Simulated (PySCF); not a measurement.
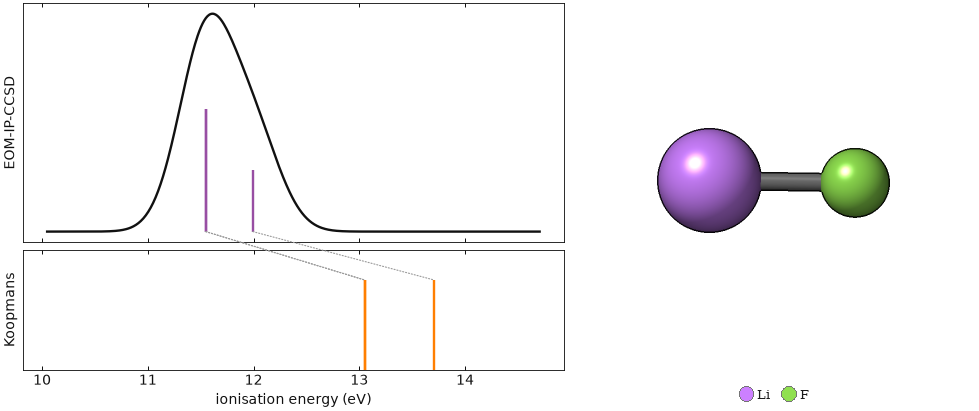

Valence photoelectron lines of LiF (lithium fluoride), singlet: vertical EOM-IP-CCSD/aug-cc-pVTZ (frozen core, PySCF 2.14.0, at a PBE0-D3(BJ)/def2-SVP geometry (no frequency check); 3 lines, one for each of the 3 highest orbitals, so a line of a deeper orbital can be missing among them) above, Hartree-Fock orbital energies with the sign turned below, non-relativistic; dotted lines join each line to its leading orbital. Stick heights are one-hole weights (summed over degenerate lines), not cross-sections; Gaussian width 0.60 eV.

Do correlation and relaxation change the order of the lines?

Answer. Not among these holes, which come in the order of the orbitals, HOMO, HOMO−1, HOMO−2.

List the lines.

Answer.
```tsv
hole	EOM-IP-CCSD (eV)	Koopmans (eV)	one-hole weight
HOMO	11.55	13.05	0.95
HOMO-1	11.55	13.05	0.95
HOMO-2	11.99	13.71	0.95
```

The PySCF run behind this (2 atoms in its input) took 61 s (wall time) on one thread (processor not recorded).
